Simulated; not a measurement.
# λ, α²F and ρ(T) of ScGeB in the AlB2 type, part 3 of 5

The plan: relax ScGeB in the AlB2 type, check its phonons, and, if the lattice is stable, compute its Eliashberg function and ρ(T).

DFT LDA, scalar-relativistic, plane waves, PAW; PAW set soft_1.

So far. Step 5 (Lattice stability: q 2×2×2, k 6×6×4): Among the solved wavevectors the lowest mode, translations apart, is -35.6 cm⁻¹, imaginary. Step 6 (Phonons by linear response: q 3×3×2, k 9×9×6): Among the solved wavevectors the lowest mode, translations apart, is 33.7 cm⁻¹, so these are real on this k mesh. The relaxed cell has a = 3.511, c = 3.662 Å (conventional setting).

The structure was built from a prototype and need not be the compound's stable phase.

**7. Electron–phonon run: q 3×3×2, k 9×9×6, scattering 12×12×8**

Phonons, couplings and the Boltzmann equation in one run.

File input.yaml:

```yaml
crystal:
  lattice:
    - [3.5105757405, -2.5875e-06, 0.0]
    - [-1.7552856294, 3.0402490669, 0.0]
    - [0.0, 0.0, 3.6618457196]
  atoms:
    - { symbol: Sc, position: [0.0, 0.0, 0.0] }
    - { symbol: B, position: [0.3333333333, 0.6666666667, 0.5] }
    - { symbol: Ge, position: [0.6666666667, 0.3333333333, 0.5] }
kpoints:
  mp_grid: { grid: [9, 9, 6] }
hamiltonian:
  xc: lda
  pseudopotentials: { kind: paw, paw: { folder: soft_1 }, xc_functional: pbe }
scf:
  occupations: { method: methfessel_paxton, width: 0.2 }
output:
  eigenvalues: true
phonons:
  method: dfpt
  qmesh: [3, 3, 2]
  temperatures: { t_max: 1000, t_step: 50 }
  qpath:
    path:
      - [[0.0, 0.0, 0.0], [0.5, 0.0, 0.0], [0.33333333, 0.33333333, 0.0], [0.0, 0.0, 0.0], [0.0, 0.0, 0.5], [0.5, 0.0, 0.5], [0.33333333, 0.33333333, 0.5], [0.0, 0.0, 0.5]]
      - [[0.5, 0.0, 0.5], [0.5, 0.0, 0.0]]
      - [[0.33333333, 0.33333333, 0.5], [0.33333333, 0.33333333, 0.0]]
    npoints: 10
  electrical_resistivity:
    mesh: [12, 12, 8]
    temperatures: [20.0, 50.0, 77.0, 100.0, 150.0, 200.0, 300.0, 400.0, 600.0, 800.0]
  superconductivity: { mesh: [12, 12, 8] }
```

Run with:

```bash
dft run input.yaml --threads 4 --pin off --max-ram 12288MiB --backend cpu --events-out ev --progress --plain --runs-dir out
```

Numbers of over 12 decimals in the logs are rounded to 6 here.

What it wrote:

```text
[...]
Crystal: 3 atoms, lattice volume = 39.083 Å³
Basis set: ecut = 420 eV, 763 PW (Γ), exchange–correlation on 48×48×50 points (8 copies of the dense FFT grid, shifted against one another)
Bands: 18, of which v1, the nominal top of the filled ones, is band 14 counted from 1 (13 counted from 0)
Symmetry: 12 space group operations
k-points: 48 of 486 (time reversal used)
[...]
SCF iter   1: F=—  HF=-6456.564426 eV  |F-HF|=—  |Δ(HF+E_count)|=         —  Δρ=5.00e-2  dr2=1.30e0  ethr=3.10e-3  ⟨swp⟩=5.0  Hψ=3486  notcnv=0
[...]
SCF iter   9: F=-6456.134622 eV  HF=-6456.134622 eV  |F-HF|=9.09e-13  |Δ(HF+E_count)|=  9.28e-11  S|Δr|=    0.00e0  Δρ=1.93e-7  dr2=5.97e-12  ethr=1.00e-12  ⟨swp⟩=3.9  Hψ=3963  notcnv=0
SCF 1 converged in 9 iterations: F = -6456.134622 eV  dr2 = 5.97e-12
[...]
SCF iter   3: F=-6456.134622 eV  HF=-6456.134622 eV  |F-HF|=1.82e-12  |Δ(HF+E_count)|=  5.46e-12  S|Δr|=    0.00e0  Δρ=1.17e-7  dr2=2.16e-12  ethr=1.00e-12  ⟨swp⟩=2.0  Hψ=1671  notcnv=0
SCF 2 converged in 3 iterations: F = -6456.134622 eV  dr2 = 2.16e-12
[...]
SCF iter   1: F=—  HF=-6456.564426 eV  |F-HF|=—  |Δ(HF+E_count)|=         —  Δρ=5.00e-2  dr2=1.30e0  ethr=3.10e-3  ⟨swp⟩=5.0  Hψ=3486  notcnv=0
[...]
SCF iter   9: F=-6456.134622 eV  HF=-6456.134622 eV  |F-HF|=2.73e-12  |Δ(HF+E_count)|=  9.28e-11  S|Δr|=    0.00e0  Δρ=1.93e-7  dr2=5.98e-12  ethr=1.00e-12  ⟨swp⟩=1.1  Hψ=2449  notcnv=0
SCF 3 converged in 9 iterations: F = -6456.134622 eV  dr2 = 5.98e-12
[...]
SCF converged after 9 iterations
[...]
Free energy (F): -6456.134622 eV
[...]
Internal energy: -6456.135949 eV  (E = F + TS)
E sigma→0 (E₀):  -6456.134953 eV
Entropy (-TS):   0.001327 eV (0.442 meV/atom)
Fermi energy:    13.932499 eV
[...]
--- Band table (eV; the first three rows and the last of 48) ---
  k-point 0: bands = [... 10 lower, 10.8945, 10.9055, 10.9055, 12.3001, 15.6443, 15.8501, 15.8501, 16.3685]
  k-point 1: bands = [... 10 lower, 9.3135, 11.1117, 11.1117, 13.6002, 14.7658, 14.7658, 15.8439, 16.3865]
  k-point 2: bands = [... 10 lower, 7.4988, 11.6374, 11.6374, 13.8768, 13.8768, 15.0168, 15.3509, 15.3509]
  k-point 47: bands = [... 10 lower, 5.0611, 7.7564, 10.3178, 10.8111, 16.5322, 16.9528, 17.2174, 17.2978]
[...]
ASR residual: 4.872e-5 → 0.000e0 eV/Å²; symmetrization residual: 1.095e-7 eV/Å²
  ASR residual per site (eV/Å²): 4.87e-5 4.32e-5 1.65e-5
  Γ frequencies (cm⁻¹): 0.00 0.00 0.00 33.65 271.77 271.77 308.11 660.95 660.95
--- Phonons (arbitrary-q DFPT): 6 irreducible q on the 3×3×2 mesh ---
[...]
interpolated dispersion: 93 rows × 9 modes
[...]
--- Electrical resistivity: potentials and phonons of a 3×3×2 supercell ---
  scattering by harmonic phonons alone, with no dipole-dipole term; scattering by other electrons, impurities, surfaces and spin disorder is left out, and so is spin–orbit coupling
  the resistivity is that of a variational response, whose dependence on the energy is improved iteratively
  at the Fermi level of each mesh (of a tensor a third of its trace):
           mesh   spin    states/(eV spin)  plasma energy (eV)         λ      λ_tr    ħω_log (meV)
        12×12×8                     0.2581              2.8258    0.2697    0.2495          17.044
          6×6×4                     0.1957              3.7101    0.2197    0.2551          17.691
  resistivity on the deck's mesh, µΩ·cm:
     T (K)       trace/3  mesh converged            xx            yy            zz    lowest order   relaxation time
     20.00     4.1658e-2              no     3.8729e-2     3.8729e-2     4.7516e-2       1.7631e-1         5.6680e-2
     50.00      1.2068e0              no     9.6889e-1     9.6889e-1      1.6827e0        1.8488e0          1.2950e0
     77.00      3.6962e0              no      2.7600e0      2.7600e0      5.5687e0        4.7005e0          3.8149e0
    100.00      6.5277e0              no      4.7059e0      4.7059e0      1.0171e1        7.7090e0          6.6459e0
    150.00      1.3442e1              no      9.3296e0      9.3296e0      2.1668e1        1.4747e1          1.3515e1
    200.00      2.0340e1              no      1.3896e1      1.3896e1      3.3227e1        2.1719e1          2.0352e1
    300.00      3.3219e1              no      2.2437e1      2.2437e1      5.4782e1        3.4837e1          3.3124e1
    400.00      4.4914e1              no      3.0257e1      3.0257e1      7.4227e1        4.6970e1          4.4755e1
    600.00      6.6070e1              no      4.4630e1      4.4630e1      1.0895e2        6.9954e1          6.5898e1
    800.00      8.5756e1              no      5.8253e1      5.8253e1      1.4076e2        9.3257e1          8.5672e1
  mean free path at 20 K (of a tensor a third of its trace): 31551 nm by what each carries, 9330 by the Fermi surface alone
  Hall coefficient in a weak field at 20 K (a third of the trace): -1.899e-9 m³/C (how far it moves between the two finest meshes is not known); by each state's relaxation time: 1.202e-8 m³/C; by a constant relaxation time: -3.648e-9 m³/C
[...]
the resistivity times a path that all electrons share, by the Fermi surface of the deck's mesh alone (a third of the trace): 3.976e-15 Ω·m²
  not converged in the mesh (λ; λ_tr; the resistivity at 20 K by 83.67 %; the resistivity at 50 K by 63.77 %; the resistivity at 77 K by 59.45 %; the resistivity at 100 K by 58.22 %; the resistivity at 150 K by 57.15 %; the resistivity at 200 K by 56.22 %; the resistivity at 300 K by 54.08 %; the resistivity at 400 K by 51.82 %; the resistivity at 600 K by 47.43 %; the resistivity at 800 K by 43.37 %): between neighb [...]
  vibrations of 18 cells: unjudged by the run; compare a larger repeat
  the changes of the potential over all sites missed a rigid shift's by 0.00 % (the site terms' by 0.02 %)
  between the force constants' wavevectors the phonons are obtained by Fourier interpolation alone: along a vector of fewer than three repeats the shortest translation of the supercell is 7.324 Å, and under 7.500 Å the phonon self-energy is left out by default: enlarge phonons.supercell (under dfpt, phonons.qmesh)
--- Superconductivity: potentials and phonons of a 3×3×2 supercell ---
           mesh         λ    ħω_log (meV)  μ* declared at (meV)
        12×12×8    0.2697          17.044               35.486
          6×6×4    0.2197          17.691               31.992
  λ by the species' shares of the modes' patterns: Sc 0.0674, B 0.1231, Ge 0.0793
  with the Fermi level up to 86.2 meV (the hardest mode) off, states and modes as they are: density of states 0.1870 to 0.2879 /eV of one spin and cell, λ 0.1771 to 0.3173
  transition temperature on the deck's mesh (K), isotropic and anisotropic, restricted to the Fermi surface (FSR) and over the full bandwidth (FBW), and the last with the density of states resolved in a narrower window:
        μ*   McMillan   Allen–Dynes      iso. FSR      iso. FBW    aniso. FSR    aniso. FBW  narrow window
      0.08      0.092         0.093    none_found    none_found    none_found    none_found     none_found
      0.10      0.029         0.030    none_found    none_found    none_found    none_found     none_found
      0.12      0.006         0.006    none_found    none_found    none_found    none_found     none_found
      0.13      0.002         0.002    none_found    none_found    none_found    none_found     none_found
      0.14      0.001         0.001    none_found    none_found    none_found    none_found     none_found
      0.16      0.000         0.000    none_found    none_found    none_found    none_found     none_found
      0.20      0.000         0.000    none_found    none_found    none_found    none_found     none_found
  none_found: no transition down to 0.1 K
  isotope coefficients −∂ln Tc/∂ln M under μ* = 0.13, the force constants as they are, of the isotropic transitions restricted to the Fermi surface and over the full bandwidth: Sc - and -, B - and -, Ge - and -
  not converged in the mesh (λ): between neighbouring meshes, the two finest first, λ moves by 18.54 % and the anisotropic transition temperature over the full bandwidth at μ* = 0.13 by nothing (neither mesh has one); converged means that the two finest part by at most 2.00 % and 5.00 %
  vibrations of 18 cells: unjudged by the run; compare a larger repeat
[...]
```

Elapsed: 2.5 min, on 4 threads of Intel Xeon Platinum 8488C (Sapphire Rapids), shared host; peak memory 1.1 GiB.

This step gave:

* resistivity at 300 K: 33.22 μΩ cm, mean of the axes
* coupling constant λ: 0.2697
* density of states at the Fermi level: 0.2581 states/eV a spin and cell
* log mean phonon energy ħω_log: 17.04 meV
* transport coupling constant λ_tr: 0.2627, 0.2627, 0.2231 (xx, yy, zz)
* Drude plasma energy: 3.18, 3.18, 1.93 eV (xx, yy, zz)
* resistivity times mean free path: 30.23, 30.23, 58.81 × 10⁻¹⁶ Ω m² (xx, yy, zz)
* second-moment phonon energy ħω₂: 35.49 meV

The Eliashberg function α²F has structure finer than the step of the table below, so its rows give means over 5 meV, whole bins alone (the curve runs from 0.337 to 85.9 meV). Peaks (meV: height): α²F 16.5: 0.134, 32.0: 0.205, 82.5: 0.889; α²F tr 16.5: 0.168, 21.2: 0.0855, 27.3: 0.118, 32.0: 0.272, 82.5: 0.394.

Eliashberg function α²F against phonon energy; means over each step:

```csv
phonon energy (meV),α²F,α²F tr
5,0.0168,0.00847
10,0.0609,0.0349
15,0.0624,0.0703
20,0.0422,0.0495
25,0.0376,0.0467
30,0.0993,0.122
35,0.0950,0.118
40,0.0361,0.0495
45,0,0
50,0,0
55,0,0
60,0,0
65,0,0
70,0,0
75,4.8e-4,0.00124
80,0.144,0.0962
```

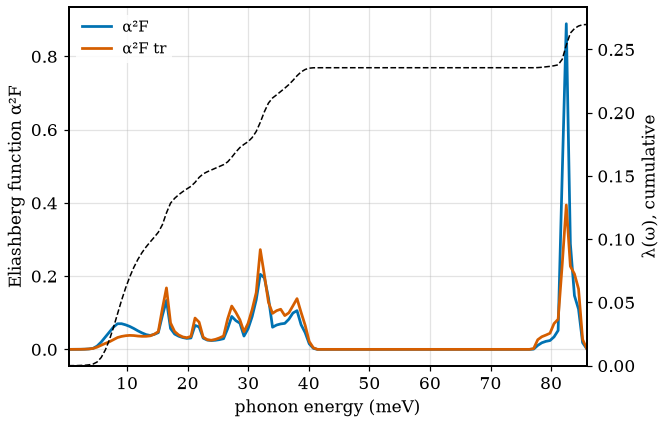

Eliashberg function α²F against phonon energy. The dashed line is the running λ.

Resistivity, by row:

```csv
T (K),ρ_xx (μΩ cm),ρ_yy,ρ_zz,"ρ by Ziman's lowest order, mean","ρ by relaxation times, mean",within 2 % of the coarser mesh
20,0.03873,0.03873,0.04752,0.1763,0.05668,no
50,0.9689,0.9689,1.683,1.849,1.295,no
77,2.76,2.76,5.569,4.7,3.815,no
100,4.706,4.706,10.17,7.709,6.646,no
150,9.33,9.33,21.67,14.75,13.52,no
200,13.9,13.9,33.23,21.72,20.35,no
300,22.44,22.44,54.78,34.84,33.12,no
400,30.26,30.26,74.23,46.97,44.76,no
600,44.63,44.63,109,69.95,65.9,no
800,58.25,58.25,140.8,93.26,85.67,no
```

By its own test the run is not converged in the mesh. λ = 0.270 and 33.2 μΩ cm at 300 K. The run's own test puts 54 % between its two finest meshes on the component of the resistivity at 300 K that moves most, so it is not converged. By the run's own test λ moves by 19 % between its two finest scattering meshes.

[end of part 3 of 5]

[Logs are printed without paths, hosts, clocks, repeated set-up lines and the standing remarks that a program may print on its own settings, such as how far it seeks lower states.]

[Hosts, paths, dates, database ids (printed as entryN), source tags and the programs' standing remarks are cut or masked in the printed files.]
